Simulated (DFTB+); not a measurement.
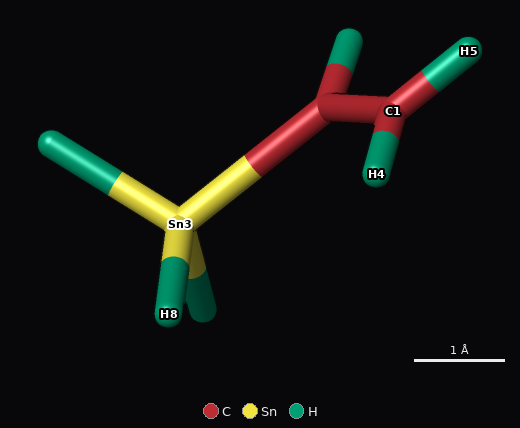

*The structure as given in the input (stick view, seen at a tilt; atoms are numbered from 1 in the order of the input). Sticks mark near contacts.*

Bond lengths as drawn: C–C 1.33 Å, C–H 1.09 Å, C–Sn 2.12 Å and H–Sn 1.71 Å.

Run report: C2H6Sn, single-point calculation

System: C2H6Sn, SMILES C=[CH][SnH3].
Method: GFN2-xTB, R-SCC, dispersion built in (DFTB+ 25.1).

The geometry comes from this level: PBE0-D4/def2-TZVP.

### Input (dftb_in.hsd)
```
# GFN2-XTB single point
Geometry = GenFormat {
  9 C
  C Sn H
     1  1     -0.820600      0.882900     -1.130100
     2  1      0.134500      0.815800     -0.210600
     3  2      0.550800     -0.958300      0.881400
     4  3     -1.448200      0.031400     -1.379700
     5  3     -1.023100      1.798200     -1.681800
     6  3      0.728200      1.704200     -0.007400
     7  3      2.163000     -1.459500      0.619700
     8  3     -0.528800     -2.163400      0.335600
     9  3      0.332800     -0.697500      2.555800
}

Hamiltonian = xTB {
  Method = "GFN2-xTB"
  MaxSCCIterations = 100
  Mixer = Broyden {
    MixingParameter = 0.7
  }
}

Options = {
  WriteResultsTag = Yes
}

InputVersion = 25.1
```

Launch command:
```bash
dftb+ > output.log
```

### The program's output
```
|  DFTB+ development version (commit: a23bfb2)

Reading input file 'dftb_in.hsd'
Parser version: 14

--------------------------------------------------------------------------------

Processed input in HSD format written to 'dftb_pin.hsd'

Starting initialization...
--------------------------------------------------------------------------------
OpenMP threads:              1
Chosen random seed:          117202778
Current stacksize:           unlimited
Mode:                        Static calculation
Self consistent charges:     Yes
SCC-tolerance:                 0.100000E-04
Max. scc iterations:                    100
Shell resolved Hubbard:      Yes
Spin polarisation:           No
Nr. of up electrons:             9.000000
Nr. of down electrons:           9.000000
Periodic boundaries:         No
Electronic solver:           Relatively robust
Mixer:                       Broyden mixer
Mixing parameter:                  0.700000
Nr. of chrg. vec. in memory:            100
Max. SCC-cycles:                        100
tblite library version:      0.3.0
-> parametrization:          GFN2-xTB
-> repulsion:                Yes
-> dispersion:               Yes
-> halogen bonding:          No
-> electrostatics:           Yes
   -> isotropic:             Yes
   -> anisotropic:           Yes
   -> third-order:           Yes
Electronic temperature:              0.950045E-03 H      0.258520E-01 eV
Initial charges:             Set automatically (system chrg:   0.000E+00)
Included shells:             C:  s, p
                            Sn:  s, p, d
                             H:  s
Extra options:
                             Mulliken analysis

--------------------------------------------------------------------------------

***  Geometry step: 0

 iSCC Total electronic   Diff electronic      SCC error
    1   -0.94513446E+01    0.00000000E+00    0.13539298E+01
    2   -0.93300316E+01   -0.94513446E+01    0.15788143E+01
    3   -0.94217827E+01    0.12131303E+00    0.11117516E+01
    4   -0.94623444E+01   -0.91751147E-01    0.17177944E+00
    5   -0.94659898E+01   -0.40561731E-01    0.19478415E+00
    6   -0.94658344E+01   -0.36453910E-02    0.19848205E+00
    7   -0.94665941E+01    0.15541062E-03    0.69610898E-01
    8   -0.94667012E+01   -0.75973018E-03    0.15116695E-01
    9   -0.94667137E+01   -0.10708111E-03    0.38005077E-02
   10   -0.94667142E+01   -0.12514984E-04    0.28593191E-03
   11   -0.94667138E+01   -0.44945280E-06    0.95474942E-04
   12   -0.94667136E+01    0.41013794E-06    0.91688387E-05

Total Energy:                       -9.3556159826 H         -254.5793 eV
Extrapolated to 0K:                 -9.3556159826 H         -254.5793 eV
Total Mermin free energy:           -9.3556159826 H         -254.5793 eV
Force related energy:               -9.3556159826 H         -254.5793 eV

--------------------------------------------------------------------------------
--------------------------------------------------------------------------------
SCC                                    +       0.01 ( 83.5%)       0.02 ( 96.0%)
--------------------------------------------------------------------------------
Missing                                +       0.00 ( 16.5%)       0.00 (  4.0%)
Total                                  =       0.01 (100.0%)       0.03 (100.0%)
--------------------------------------------------------------------------------
```

### File band.out
```
 KPT            1  SPIN            1  KWEIGHT    1.0000000000000000
     1    -20.5963  2.00000
     2    -16.7691  2.00000
     3    -14.9661  2.00000
     4    -13.7611  2.00000
     5    -12.7867  2.00000
     6    -12.1225  2.00000
     7    -11.9583  2.00000
     8    -11.4715  2.00000
     9    -11.2017  2.00000
    10     -6.2986  0.00000
    11     -4.6730  0.00000
    12     -3.8694  0.00000
    13     -3.5665  0.00000
    14     -3.3739  0.00000
    15     -1.0227  0.00000
    16     -0.9447  0.00000
    17      3.9617  0.00000
    18      5.0880  0.00000
    19      9.1596  0.00000
    20     13.3742  0.00000
    21     14.8838  0.00000
    22     15.5468  0.00000
    23     17.2409  0.00000
```

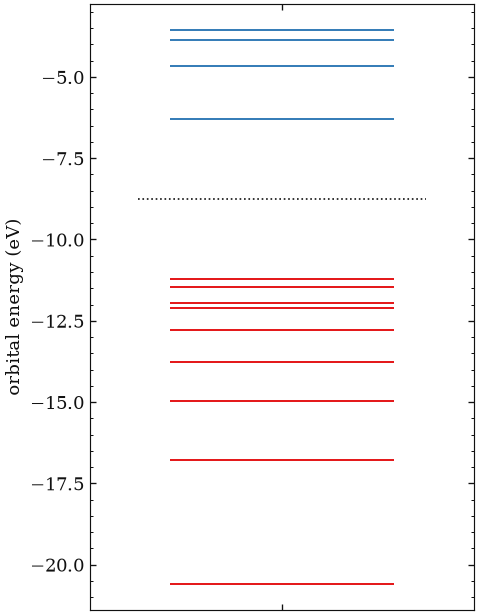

*Orbital energies near the frontier; the dotted line parts filled from empty levels, and levels within 0.02 eV of each other stand side by side.*

Highest filled −11.20 eV, lowest empty −6.30 eV, 4.90 eV apart.

### Key numbers

```csv
quantity,value
outcome,converged
Mermin free energy,−9.355616 hartree
basis functions,23
HOMO,−11.20 eV
LUMO,−6.30 eV
dipole moment,1.20 D
hardware,"1 thread of Intel Xeon (Sapphire Rapids), 32 GiB of memory available, shared host"
peak memory,0.068 GiB
```

### Notes

Settings noted for this run: mixer_damping.

Timing: the DFTB+ run behind this (9 atoms in its input) needed 0.06 s of wall time on one thread of Intel Xeon Platinum 8488C (Sapphire Rapids). The machine was shared with other jobs.
